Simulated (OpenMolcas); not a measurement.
## Single-point calculation of SiH3

SiH3, multiplicity 4, SMILES [SiH3], computed with CASPT2/3-21G (OpenMolcas 26.06).

The geometry is that of the parent species in another charge or spin state. The geometry comes from this level: GFN2-xTB.

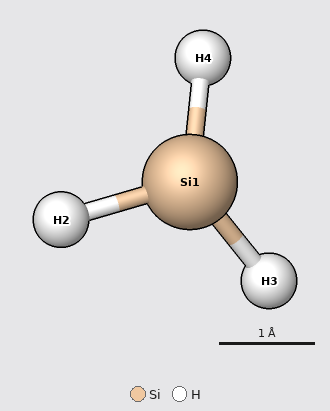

Figure 1. The structure (ball-and-stick view, seen at a tilt; atoms are numbered from 1 in the order of the input). Bond lengths as drawn: H–Si 1.45 Å.

The input
```
&GATEWAY
  BASLIB
  $CurrDir
  COORD
  4
  angstrom
  Si       0.206560      -0.018900      -0.115090
  H        0.587110       0.661780       1.105640
  H       -0.194960      -1.401590       0.043390
  H       -0.598710       0.758710      -1.033940
  BASIS
  3-21G
  GROUP
  NoSym

&SEWARD

&RASSCF
  FILEORB
  $CurrDir/step2.RasOrb
  SPIN
  4
  NACTEL
  7 0 0
  INACTIVE
  5
  RAS2
  7
  ORBLISTING
  Nothing
  ORBAPPEAR
  Compact

&CASPT2
  IPEA
  0.25
  IMAGINARY
  0.1
  FROZEN
  5
```

Hardware: 1 thread of Arm Neoverse V1, 24 GiB of memory available, shared host.

Launch command:
```bash
export MOLCAS_MEM=1860
pymolcas step3.input > step3.log
```

Log
```
--- Start Module: gateway ---

                                              &GATEWAY

                       available to each process: 1.9 GB of memory, 1 thread

 Basis Set     1 Label: SI.3-21G
 Basis set is read from library:.
 basistype.tbl is not found

 Basis Set     2 Label: H.3-21G
 Basis set is read from library:.
 basistype.tbl is not found

++    Symmetry information:
      ---------------------

                    Character Table for C1

                             E
                    a        1  x, y, xy, Rz, z, xz, Ry, yz, Rx, I
--

++    Basis set information:
      ----------------------

      Basis set label: SI.3-21G.........

      Electronic valence basis set:
      ------------------
      Associated Effective Charge  14.000000 au
      Associated Actual Charge     14.000000 au
      Nuclear Model: Point charge

      Shell  nPrim  nBasis  Cartesian Spherical Contaminant
         s       9       4        X
         p       6       3        X

      Basis set label: H.3-21G.........

      Electronic valence basis set:
      ------------------
      Associated Effective Charge   1.000000 au
      Associated Actual Charge      1.000000 au
      Nuclear Model: Point charge

      Shell  nPrim  nBasis  Cartesian Spherical Contaminant
         s       3       2        X
--

++    Molecular structure info:
      -------------------------

                    ************************************************
                    **** Cartesian Coordinates / bohr, angstrom ****
                    ************************************************

     Center  Label                x              y              z                     x              y              z
        1      SI1              0.390342      -0.035716      -0.217489              0.206560      -0.018900      -0.115090
        2      H2               1.109477       1.250583       2.089357              0.587110       0.661780       1.105640
        3      H3              -0.368421      -2.648621       0.081995             -0.194960      -1.401590       0.043390
        4      H4              -1.131398       1.433754      -1.953863             -0.598710       0.758710      -1.033940

                    ***************************************
                    *    InterNuclear Distances / bohr    *
                    ***************************************

               1 SI1           2 H2            3 H3            4 H4
    1 SI1      0.000000
    2 H2       2.737381        0.000000
    3 H3       2.737277        4.627902        0.000000
    4 H4       2.736792        4.626305        4.625218        0.000000

                    *******************************************
                    *    InterNuclear Distances / angstrom    *
                    *******************************************

               1 SI1           2 H2            3 H3            4 H4
    1 SI1      0.000000
    2 H2       1.448560        0.000000
    3 H3       1.448505        2.448980        0.000000
    4 H4       1.448248        2.448135        2.447560        0.000000

                    **************************************
                    *    Valence Bond Angles / degree    *
                    **************************************
                          Atom centers                 Phi
                      2 H2       1 SI1      3 H3       115.41
                      2 H2       1 SI1      4 H4       115.37
                      3 H3       1 SI1      4 H4       115.33
--

            Nuclear Potential Energy             15.99286863 au

--- Stop Module: gateway /rc=_RC_ALL_IS_WELL_ ---

--- Start Module: seward ---

                                              &SEWARD

                       available to each process: 1.9 GB of memory, 1 thread

               SEWARD will generate:
                  Multipole Moment integrals up to order  2
                  Kinetic Energy integrals
                  Nuclear Attraction integrals (point charge)
                  One-Electron Hamiltonian integrals
                  Velocity integrals
                  Orbital angular momentum around (  0.3396  -0.0311  -0.1892 )
                  Velocity quadrupole around (  0.3396  -0.0311  -0.1892 )
                  Two-Electron Repulsion integrals

                   Integrals are discarded if absolute value <: 1.00E-14
                   Integral cutoff threshold is set to       <: 1.00E-16

            Nuclear Potential Energy             15.99286863 au

      Basis set specifications :
      Symmetry species         a
      Basis functions           19

--- Stop Module: seward /rc=_RC_ALL_IS_WELL_ ---

--- Start Module: rasscf ---

                                              &RASSCF

                       available to each process: 1.9 GB of memory, 1 thread

      Header of the ONEINT file:
      --------------------------

      OrdInt status: non-squared

      Cartesian coordinates in angstrom:
      -----------------------------------------------------
      No.  Label        X            Y            Z
      -----------------------------------------------------
       1   SI1        0.20656000  -0.01890000  -0.11509000
       2   H2         0.58711000   0.66178000   1.10564000
       3   H3        -0.19496000  -1.40159000   0.04339000
       4   H4        -0.59871000   0.75871000  -1.03394000
      -----------------------------------------------------
      Nuclear repulsion energy =   15.99286863

++    Wave function specifications:
      -----------------------------

      Number of closed shell electrons          10
      Number of electrons in active shells       7
      Max number of holes in RAS1 space          0
      Max nr of electrons in RAS3 space          0
      Number of inactive orbitals                5
      Number of active orbitals                  7
      Number of secondary orbitals               7
      Spin quantum number                      1.5
      State symmetry                             1
--

++    Orbital specifications:
      -----------------------

      Symmetry species                           1
                                                 a
      Frozen orbitals                            0
      Inactive orbitals                          5
      Active orbitals                            7
      RAS1 orbitals                              0
      RAS2 orbitals                              7
      RAS3 orbitals                              0
      Secondary orbitals                         7
      Deleted orbitals                           0
      Number of basis functions                 19
--

++    CI expansion specifications:
      ----------------------------

      Number of CSFs                           392
      Number of determinants                   441
      Number of root(s) required                 1
      Root chosen for geometry opt.              1
      CI root used                               1

      highest root included in the CI            1
      max. size of the explicit Hamiltonian    200
--

++    Optimization specifications:
      ----------------------------

      RASSCF algorithm: Conventional
      Maximum number of macro iterations       200
      Maximum number of SX iterations          100
      Threshold for RASSCF energy            1.000E-08
      Threshold for max MO rotation          1.000E-01
      Threshold for max BLB element          1.000E-04
      Level shift parameter                  5.000E-01
      Make Quasi-Newton update
--

      The MO-coefficients are taken from the file:
      step2.RasOrb
      Title: RASSCF average (pseudo-natural) orbitals

      Total molecular charge    0.00

      ************************************************************************************************************************
      *                                            Wave function control section                                             *
      ************************************************************************************************************************

                                         RASSCF iterations: Energy and convergence statistics
                                         ----------------------------------------------------

          iter iter root      energy       change     param      element    value   shift minimum  type update hh:mm:ss
 Nr of preliminary CI iterations:   4
        1   1    4    1  -288.77579986    0.00E+00  -2.04E-04   10  17 1  2.43E-04*  0.18   0.00    SX    NO    0:00:00
        2   1    4    1  -288.77579993   -7.74E-08* -9.64E-05   10  17 1  3.76E-05   0.18   0.00    SX    NO    0:00:00
        3   1    3    1  -288.77579994   -4.21E-09  -4.76E-05   10  17 1  7.49E-06   0.18   0.00    SX    NO    0:00:00
        4   5    4    1  -288.77580035   -4.17E-07*  1.01E-04   10  17 1 -5.67E-05   0.18   0.00    SX    NO    0:00:00
        5   1    3    1  -288.77580036   -9.28E-09   5.55E-05    2  15 1 -9.65E-06   0.18   1.29    QN   YES    0:00:00
      Convergence after  5 iterations
        6   1    3    1  -288.77580036   -7.16E-10   5.55E-05    2  15 1  1.93E-06   0.18   1.29    QN   YES    0:00:00

      ************************************************************************************************************************
                                                      Wave function printout:
                       occupation of active orbitals, and spin coupling of open shells (u,d: Spin up or down)
      ************************************************************************************************************************

      Note: transformation to natural orbitals
      has been made, which may change the order of the CSFs.

      printout of CI-coefficients larger than  0.05 for root  1
      energy=    -288.775800
      conf/sym  1111111     Coeff  Weight
             1  22uuu00   0.98089 0.96214
            38  202uu0u  -0.06438 0.00415
            40  ud2uuu0  -0.05621 0.00316
           181  20uuu20   0.06123 0.00375
           187  20uuu02   0.06658 0.00443
           195  uduuuud   0.05693 0.00324

      Natural orbitals and occupation numbers for root  1
      sym 1:   1.978150   1.957588   1.006567   1.000370   0.997643   0.026010   0.033671

      ************************************************************************************************************************
      *                                                    Final results                                                     *
      ************************************************************************************************************************

++    Final optimization conditions:
      ------------------------------

      Average CI energy                            -288.77580036
      RASSCF energy for state  1                   -288.77580036
      Super-CI energy                                -0.00000000
      RASSCF energy change                            0.00000000
      Max change in MO coefficients               9.699E-05
      Max non-diagonal density matrix element     5.548E-05
      Maximum BLB matrix element                  1.930E-06
      (orbital pair   2,  15 in symmetry   1)
      Norm of electronic gradient            5.236E-06
--

      Final state energy(ies):
      ------------------------

::    RASSCF root number  1 Total energy:   -288.77580036
      Von Neumann Entropy (Root   1) =  1.72558

      Mulliken population analysis for root number:  1
      -----------------------------------------------

++    Molecular charges:
      ------------------

      Mulliken charges per centre
      ---------------------------

                SI1     H2      H3      H4
      Total   13.9613  1.0457  0.9473  1.0457

      N-E      0.0387 -0.0457  0.0527 -0.0457

      Total electronic charge=   17.000000

      Total            charge=   -0.000000
--

      Expectation values of various properties for root number:  1
      -----------------------------------------------------------

++    Molecular properties:
      ---------------------

      Charge (e):
                      =   -0.0000
      Dipole Moment (debye):
      Origin of the operator (angstrom)=    0.1797   -0.0164   -0.1001
                   X= -2.2979E-01               Y= -1.1048E+00               Z=  5.9964E-02           Total=  1.1300E+00
      Quadrupole Moment (debye*angstrom):
      Origin of the operator (angstrom)=    0.1797   -0.0164   -0.1001
                  XX= -1.8146E+01              XY= -3.9623E-01              XZ=  5.8112E-01              YY= -1.7086E+01
                  YZ=  2.2393E-01              ZZ= -1.7382E+01
      In traceless form (debye*angstrom)
                  XX= -9.1181E-01              XY= -5.9434E-01              XZ=  8.7168E-01              YY=  6.7751E-01
                  YZ=  3.3589E-01              ZZ=  2.3429E-01
--

      Mulliken spin population analysis for root number:  1
      ---------------------------------------------------

++    Molecular charges:
      ------------------

      Mulliken spin population per centre
      ---------------------------

                SI1     H2      H3      H4
      Total    2.0110  0.0345  0.9211  0.0335

      Total electronic spin=    3.000000
--

      Average orbitals are written to the RASORB file
      Natural orbitals for root   1 are written to the RASORB.1 file
      Spin density orbitals for root   1 are written to the SPDORB.1 file

--- Stop Module: rasscf /rc=_RC_ALL_IS_WELL_ ---

--- Start Module: caspt2 ---

                                              &CASPT2

                       available to each process: 1.9 GB of memory, 1 thread

 ###############################################################################
 ###    WARNING: User changed nr of frozen orbitals.                         ###
 ###############################################################################

++    Wave function specifications:
      -----------------------------

      Number of closed shell electrons           0
      Number of electrons in active shells       7
      Max number of holes in RAS1 space          0
      Max number of electrons in RAS3 space      0
      Number of inactive orbitals                0
      Number of active orbitals                  7
      Number of secondary orbitals               7
      Spin quantum number                      1.5
      State symmetry                             1
      Number of CSFs                           392
      Number of CASSCF root(s) available         1
      CASPT2 state passed to geometry opt.       1
      A file JOBMIX will be created
      This is a CASSCF or RASSCF reference function
--

++    Orbital specifications:
      -----------------------

      Symmetry species                           1
                                                 a
      Frozen orbitals                            5
      Inactive orbitals                          0
      Active orbitals                            7
      Secondary orbitals                         7
      Deleted orbitals                           0
      Number of basis functions                 19
--

++    CASPT2 specifications:
      ----------------------

      Type of calculation                        SS-CASPT2
      Fock operator                              state-specific
      IPEA shift                                 0.25
      Real shift                                 0.00
      Imaginary shift                            0.10
      The input orbitals will be transformed to quasi-canonical
--

--------------------------------------------------------------------------------
 Estimated memory requirements:
  POLY3 :                   285766
  RHS:                      314190
  SIGMA :                   259604
  PRPCTL:                        0
 Available workspace:    232483224

++ CASPT2 computation for group   1

********************************************************************************
 Multi-State initialization phase begins for group   1
--------------------------------------------------------------------------------
********************************************************************************
 Compute H0 matrices for state    1
--------------------------------------------------------------------------------
--------------------------------------------------------------------------------
 H0 matrices have been computed.

********************************************************************************
  CASPT2 EQUATION SOLUTION
--------------------------------------------------------------------------------

  Total nr of CASPT2 parameters:
   Before reduction:        3626
   After  reduction:        3626

 Variance of |WF0>:       0.0372210007

 The contributions to the second order correlation energy in atomic units.
-----------------------------------------------------------------------------------------------------------------------------
  IT.      VJTU        VJTI        ATVX        AIVX        VJAI        BVAT        BJAT        BJAI        TOTAL       RNORM
-----------------------------------------------------------------------------------------------------------------------------
   1     0.000000    0.000000   -0.008366    0.000000    0.000000   -0.009718    0.000000    0.000000   -0.018083    0.004232
   2     0.000000    0.000000   -0.008531    0.000000    0.000000   -0.009780    0.000000    0.000000   -0.018310    0.000473
   3     0.000000    0.000000   -0.008535    0.000000    0.000000   -0.009783    0.000000    0.000000   -0.018317    0.000086
   4     0.000000    0.000000   -0.008534    0.000000    0.000000   -0.009781    0.000000    0.000000   -0.018315    0.000012
   5     0.000000    0.000000   -0.008534    0.000000    0.000000   -0.009781    0.000000    0.000000   -0.018315    0.000002
-----------------------------------------------------------------------------------------------------------------------------

  FINAL CASPT2 RESULT:

      Reference energy:        -288.7758003644
      E2 (Non-variational):      -0.0183150209
      Shift correction:          -0.0000614758
      E2 (Variational):          -0.0183764966
      Total energy:            -288.7941768610
      Residual norm:              0.0000002774
      Reference weight:           0.99004

      Contributions to the CASPT2 correlation energy
      Active & Virtual Only:         -0.0183150209
      One Inactive Excited:           0.0000000000
      Two Inactive Excited:           0.0000000000

++ Denominators, etc.
--------------------------------------------------------------------------------------------------------------
 Report on small energy denominators, large coefficients, and large energy contributions.
CASE  SYMM ACTIVE-MIX  NON-ACTIVE INDICES          DENOMINATOR     RHS VALUE       COEFFICIENT     CONTRIBUTION
--

   (Skipping property calculation,
    use PROP keyword to activate)
--

  Total CASPT2 energies:
::    CASPT2 Root  1     Total energy:   -288.79417686

  A NEW JOBIPH FILE NAMED 'JOBMIX' IS PREPARED.
********************************************************************************
--- Stop Module: caspt2 /rc=_RC_ALL_IS_WELL_ ---

.##################.
.# Happy landing! #.
.##################.

    Timing: Wall=1.78 User=1.39 System=0.39
```

Results in brief

```csv
quantity,value
outcome,converged
total energy,−288.794177 hartree
CASSCF energy,−288.775800 hartree
basis functions,19
wall time,2 s
peak memory,0.37 GiB
```
